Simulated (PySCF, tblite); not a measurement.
# C4H6F2Ge2: geometry, infrared bands and NMR shifts

What infrared bands and NMR shifts should C4H6F2Ge2 (`FC(F)=CC#[C][GeH2][GeH3]`) show?

Programs: tblite 0.8.0 and PySCF 2.14.0, with density-fitted response routines of our own. Each step states its level of theory. These are calculated values for one molecule in the gas phase, unless marked as measured. Atoms are numbered from 0 throughout.

**1. Starting geometry**

14 atoms, charge 0, multiplicity 1; geometry from: force field or distance geometry start.

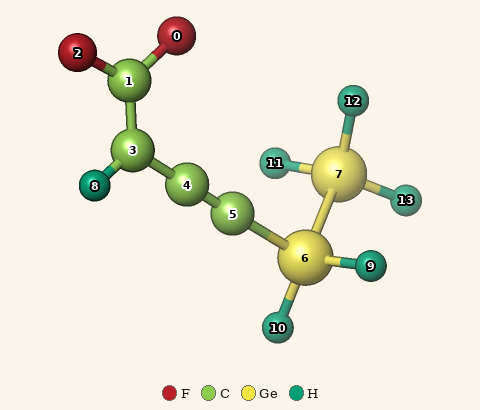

As it starts; fluorine red, carbon green, germanium yellow, hydrogen teal, atoms numbered.

**2. Optimising the geometry with GFN2-xTB**

Job settings and geometry (Å):

```
{"job": {"kind": "relax", "xc": "GFN2-xTB", "basis": "xTB"}, "charge": 0, "multiplicity": 1}
F     -2.384400     0.671800     1.958100
C     -3.204200     0.379500     0.923400
F     -4.525400     0.576200     1.087000
C     -2.760700    -0.103000    -0.227100
C     -1.369500    -0.366000    -0.474100
C     -0.203800    -0.584500    -0.689300
Ge     1.668500    -0.904900    -0.995200
Ge     2.906300     0.687000     0.352700
H     -3.438900    -0.351600    -1.044300
H      1.987500    -2.299300    -0.417400
H      1.978200    -0.766000    -2.489300
H      2.632300     2.123700    -0.176700
H      2.324300     0.624900     1.813500
H      4.389100     0.311700     0.356500
```

On the command line:

```console
$ OMP_NUM_THREADS=1 python probes_run.py task.json out
```

One launch serves the whole session: the jobs run in the order shown.

The log of the run:

```text
step      E/eV     max force
  0    -675.76676    1.382
  1    -675.84202    2.577
  2    -675.97551    1.326
  3    -676.02776    1.248
  4    -676.05365    0.456
  5    -676.07184    0.267
  6    -676.07795    0.173
  7    -676.08230    0.171
  8    -676.08767    0.161
  9    -676.09159    0.172
 10    -676.09476    0.130
 11    -676.09680    0.114
 12    -676.09826    0.110
 13    -676.09936    0.152
 14    -676.10023    0.128
 15    -676.10074    0.061
 16    -676.10097    0.032
 17    -676.10109    0.033
 18    -676.10122    0.049
 19    -676.10141    0.054
 20    -676.10161    0.045
 21    -676.10177    0.031
 22    -676.10189    0.026
 23    -676.10199    0.028
 24    -676.10210    0.033
 25    -676.10219    0.030
 26    -676.10228    0.025
 27    -676.10239    0.029
 28    -676.10252    0.035
 29    -676.10263    0.025
 30    -676.10269    0.018
 31    -676.10272    0.010
```

Along the way:

```tsv
step	energy from step 0 (eV)	largest force (eV/Å)
0	0.0000	1.3818
1	-0.0753	2.5770
2	-0.2088	1.3263
3	-0.2610	1.2475
4	-0.2869	0.4565
5	-0.3051	0.2675
6	-0.3112	0.1730
7	-0.3155	0.1712
8	-0.3209	0.1610
9	-0.3248	0.1720
10	-0.3280	0.1301
11	-0.3300	0.1143
12	-0.3315	0.1098
13	-0.3326	0.1518
14	-0.3335	0.1280
15	-0.3340	0.0613
16	-0.3342	0.0322
17	-0.3343	0.0332
18	-0.3345	0.0485
19	-0.3347	0.0536
20	-0.3349	0.0447
21	-0.3350	0.0313
22	-0.3351	0.0265
23	-0.3352	0.0276
24	-0.3353	0.0334
25	-0.3354	0.0299
26	-0.3355	0.0251
27	-0.3356	0.0291
28	-0.3358	0.0352
29	-0.3359	0.0251
30	-0.3359	0.0177
31	-0.3360	0.0096
```

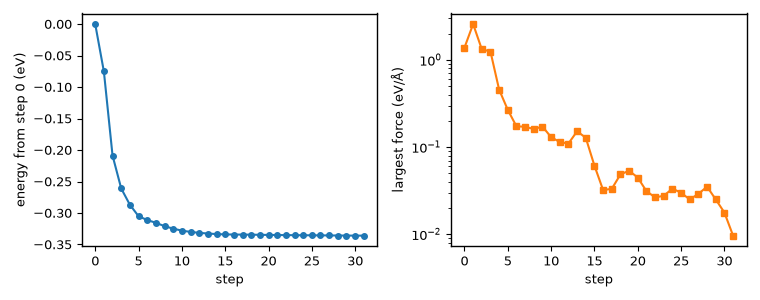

Energy and force, step by step.

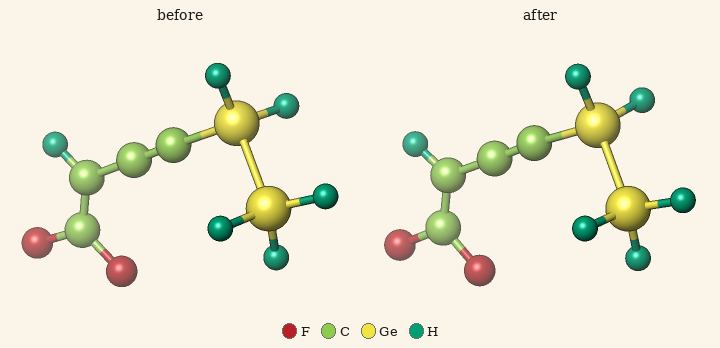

Before and after, at one scale.

Distances of close pairs at the start and the end, largest changes first:

```tsv
bond	before (Å)	after (Å)	change (Å)
Ge7–H12	1.574	1.496	-0.078
Ge7–H11	1.555	1.497	-0.058
Ge6–Ge7	2.426	2.377	-0.049
Ge6–H9	1.543	1.506	-0.036
Ge7–H13	1.530	1.499	-0.031
C3–C4	1.437	1.408	-0.030
F0–C1	1.352	1.325	-0.027
Ge6–H10	1.532	1.507	-0.025
```

The final coordinates are the input of the step that follows.

**3. Harmonic vibrations with GFN2-xTB**

Job settings and geometry (Å):

```
{"job": {"kind": "ir", "xc": "GFN2-xTB", "basis": "xTB"}, "charge": 0, "multiplicity": 1}
F     -2.448509     0.667767     1.943461
C     -3.185049     0.356899     0.886436
F     -4.464416     0.608471     1.138057
C     -2.733042    -0.133641    -0.259982
C     -1.367860    -0.387398    -0.490455
C     -0.200657    -0.620213    -0.709607
Ge     1.664936    -0.892801    -0.934761
Ge     2.874163     0.684370     0.368926
H     -3.438355    -0.347177    -1.048919
H      1.901955    -2.331060    -0.554314
H      1.904954    -0.811710    -2.420111
H      2.715106     2.086007    -0.133233
H      2.426756     0.697938     1.796034
H      4.349339     0.422076     0.396300
```

The log of the run:

```text
mode    cm-1     km/mol
  1     -18.9      0.02
  2       7.3      1.14
  3      27.6      0.14
  4      69.3      0.95
  5      89.0      1.38
  6     179.6      2.43
  7     211.1     10.50
  8     254.4      5.94
  9     303.9     39.37
 10     306.3      9.01
 11     334.4     17.61
 12     412.9     29.12
 13     419.0      3.81
 14     446.6      0.03
 15     475.4     14.68
 16     501.6     17.84
 17     606.8     66.64
 18     634.1    270.93
 19     636.5    539.55
 20     772.8    419.97
 21     797.1     20.24
 22     850.7    134.23
 23     860.4    130.55
 24     861.3    111.15
 25     896.4    104.47
 26    1080.3     24.35
 27    1165.4    281.00
 28    1253.8     78.54
 29    1724.4    298.42
 30    1909.0    252.06
 31    1952.7    235.38
 32    1964.8    432.95
 33    2039.6    535.28
 34    2052.3    542.51
 35    2261.4     25.76
 36    3087.8      4.25
```

Which atoms move in the most intense modes:

```tsv
cm⁻¹	km/mol	atoms
634	270.9	H9 80 %
636	539.5	H10 73 %
773	420.0	H10 20 %, H13 19 %, H9 19 %, H12 19 %
1165	281.0	C1 49 %, F2 20 %, C3 14 %
1724	298.4	C1 56 %, C3 41 %
1965	432.9	H9 51 %, H10 47 %
2040	535.3	H13 52 %, H11 43 %
2052	542.5	H12 70 %, H11 23 %
```

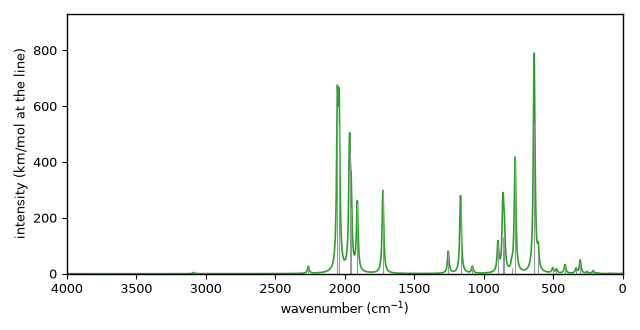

The infrared spectrum from these modes, unscaled. Lines are broadened to a width of 14 cm⁻¹ (Lorentzian).

**4. Nuclear shieldings: PBE0/pcSseg-1**

Settings changed since step 3:

```diff
@@ -1,2 +1,2 @@
-{"job": {"kind": "ir", "xc": "GFN2-xTB", "basis": "xTB"}, "charge": 0, "multiplicity": 1}
+{"job": {"kind": "nmr", "xc": "PBE0", "basis": "pcSseg-1"}, "charge": 0, "multiplicity": 1}
 F     -2.448509     0.667767     1.943461
```

Method: GIAO PBE0/pcSseg-1 NMR shielding, non-relativistic, gas phase.

The log of the run:

```text
coarse grid: 60984 points
cycle   1  E = -4508.0771832988  dE = -1.501e-01  |g| = 1.383e+00  |ddm| = 4.077e+00
cycle   2  E = -4507.8430583894  dE =  2.341e-01  |g| = 1.671e+00  |ddm| = 1.915e+00
cycle   3  E = -4508.2332754734  dE = -3.902e-01  |g| = 3.371e-01  |ddm| = 1.381e+00
cycle   4  E = -4508.2578551613  dE = -2.458e-02  |g| = 1.549e-01  |ddm| = 3.850e-01
cycle   5  E = -4508.2624171927  dE = -4.562e-03  |g| = 6.534e-02  |ddm| = 1.368e-01
cycle   6  E = -4508.2634244919  dE = -1.007e-03  |g| = 1.065e-02  |ddm| = 5.098e-02
cycle   7  E = -4508.2634429520  dE = -1.846e-05  |g| = 4.458e-03  |ddm| = 1.109e-02
cycle   8  E = -4508.2634467829  dE = -3.831e-06  |g| = 8.225e-04  |ddm| = 4.304e-03
final grid: 126352 points
cycle   9  E = -4508.2634418273  dE =  3.440e-08  |g| = 1.112e-03  |ddm| = 2.261e-03
cycle  10  E = -4508.2634416263  dE =  2.009e-07  |g| = 1.586e-03  |ddm| = 2.313e-03
cycle  11  E = -4508.2634420051  dE = -3.787e-07  |g| = 1.255e-04  |ddm| = 1.399e-03
cycle  12  E = -4508.2634420086  dE = -3.538e-09  |g| = 3.002e-05  |ddm| = 1.162e-04
cycle  13  E = -4508.2634420088  dE = -1.710e-10  |g| = 1.195e-05  |ddm| = 2.721e-05
converged SCF energy = -4508.2634420088

GIAO shielding tensors (ppm)
atom      isotropic    diamagn.    paramagn.     s11        s22        s33       span
  0 F      239.131     479.216    -240.084    164.503    261.053    291.838    127.334
  1 C        7.586     251.329    -243.743    -87.968     48.717     62.008    149.976
  2 F      242.028     470.173    -228.145    185.704    236.037    304.343    118.639
  3 C      115.952     264.899    -148.947     58.814    130.846    158.195     99.381
  4 C       82.410     260.918    -178.508    -20.267     -8.088    275.584    295.850
  5 C       85.769     271.519    -185.750      6.076     26.203    225.029    218.953
  6 Ge    1610.832    2754.839   -1144.007   1555.131   1610.853   1666.512    111.381
  7 Ge    1676.188    2755.277   -1079.090   1654.151   1662.262   1712.151     57.999
  8 H       26.976      28.057      -1.080     22.372     28.152     30.404      8.032
  9 H       27.321      28.332      -1.012     20.042     22.433     39.488     19.447
 10 H       27.365      28.135      -0.769     20.200     22.357     39.538     19.339
 11 H       28.328      28.967      -0.639     21.575     22.915     40.495     18.920
 12 H       28.330      29.259      -0.928     21.316     23.310     40.366     19.050
 13 H       28.432      28.287       0.145     21.468     22.386     41.441     19.973
```

Run time: 66 s. Hardware: 1 thread of Arm Neoverse N1, shared host; peak memory 1.1 GiB.

Shifts follow as δ = σ(reference) − σ, with reference shieldings (ppm) from runs at the same level and on the same kind of geometry: ¹H TMS 31.72, ¹³C TMS 186.9, ¹⁹F CFCl3 170.9, ⁷³Ge GeMe4 1331. The references are single molecules in the gas phase, so shifts against H2O, NH3, PH3, H3PO4 or CFCl3 are not on the usual liquid scales and can be off by tens of ppm. Atoms listed in one row are averaged.

```tsv
atoms	environment	σ (ppm)	δ (ppm)
C1	fully substituted alkene carbon	7.6	179.3
C4	alkyne carbon	82.4	104.5
C5	alkyne carbon	85.8	101.2
C3	alkene CH	116.0	71.0
H8	hydrogen on an alkene CH	26.98	4.74
H9, H10	hydrogen on a germanium bonded to C, Ge	27.34	4.37
H11, H12, H13	hydrogen on a germanium bonded to Ge	28.36	3.35
F0	vinylic fluorine	239.1	-68.2
F2	vinylic fluorine	242.0	-71.1
Ge6	germanium bonded to C, Ge, 2 H	1611	-280
Ge7	germanium bonded to Ge, 3 H	1676	-345
```

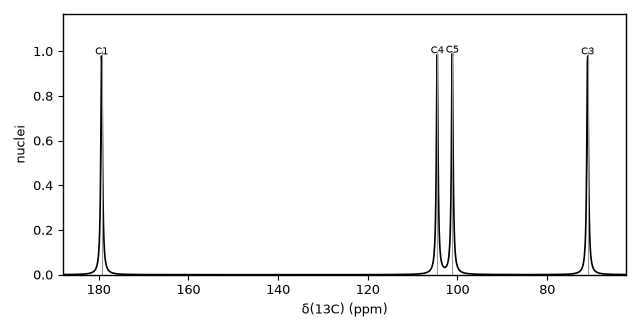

¹³C lines at the computed shifts, without couplings. Lines are broadened to a width of 0.43 ppm (Lorentzian).

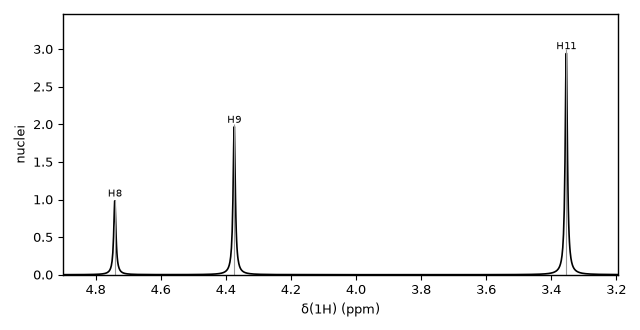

¹H lines at the computed shifts, without couplings. Lines are broadened to a width of 0.01 ppm (Lorentzian).

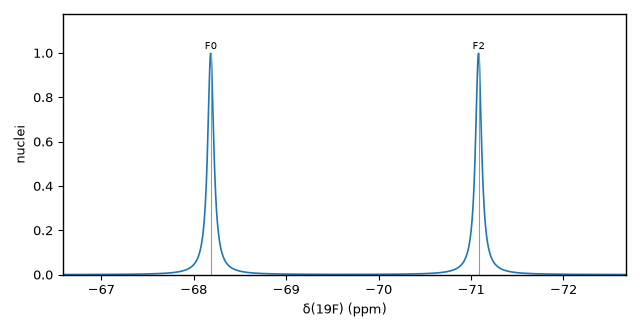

¹⁹F lines at the computed shifts, without couplings. Lines are broadened to a width of 0.08 ppm (Lorentzian).

The run also stored atomic charges by several schemes (e):

```tsv
atoms	Mulliken	IAO	Hirshfeld	ESP fit
F0	-0.22	-0.23	-0.06	-0.15
C1	0.63	0.58	0.19	0.57
F2	-0.24	-0.23	-0.06	-0.17
C3	-0.43	-0.28	-0.09	-0.60
C4	0.03	-0.02	-0.06	0.24
C5	-0.30	-0.31	-0.17	-0.37
Ge6	0.29	0.41	0.27	0.28
Ge7	0.01	0.22	0.22	0.07
```

Hirshfeld charges:

F0 -0.06; C1 0.19; F2 -0.06; C3 -0.09; C4 -0.06; C5 -0.17; Ge6 0.27; Ge7 0.22; H8 0.07; H9 -0.06; H10 -0.06; H11 -0.06; H12 -0.06; H13 -0.07

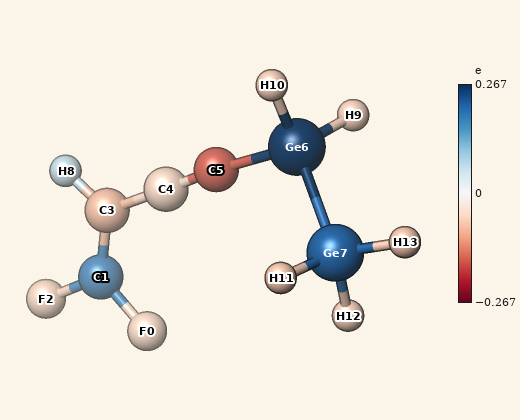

Hirshfeld charges, as colours on the atoms.

Mayer bond orders: F0–C1 1.06, C1–F2 1.01, C1–C3 1.77, C3–C4 1.12, C4–C5 2.55, C5–Ge6 0.82, Ge6–Ge7 0.92.

**5. Outcome**

| quantity | value |
| --- | --- |
| strongest single infrared mode (GFN2-xTB) | 2052 cm⁻¹, 543 km/mol |
| zero-point energy (GFN2-xTB) | 45.0 kcal/mol |
| ¹³C shifts against TMS (PBE0/pcSseg-1) | 179.3, 104.5, 101.2, 71.0 ppm |
| ¹H shifts against TMS (PBE0/pcSseg-1, means over atoms taken as alike) | 4.74, 4.37, 3.35 ppm |
| ¹⁹F shifts against CFCl3 (PBE0/pcSseg-1) | -68.2, -71.1 ppm |
| ⁷³Ge shifts against GeMe4 (PBE0/pcSseg-1) | -280, -345 ppm |

What this shows: The optimisation took 31 steps and gained 0.336 eV; among the close pairs (by a distance rule), Ge7–H12 changed most, from 1.574 to 1.496 Å. The lowest mode is slightly imaginary (19i cm⁻¹), a soft motion within the noise of the Hessian, so the minimum is not strictly shown. The strongest single mode, at 2052 cm⁻¹, moves mainly H12. GFN2-xTB is a fitted tight-binding method: band positions and strengths are rough. Its intensities can rank the bands wrongly. H8 (hydrogen on an alkene CH) lies farthest downfield among hydrogen, at 4.74 ppm; attached to an sp2 carbon and in the plane of the double bond. At PBE0/pcSseg-1: Shielding is most anisotropic at C4 (span 296 ppm, paramagnetic term -179 ppm). Spin-orbit coupling is left out, which matters for shieldings and couplings at and beside the heavy atoms.
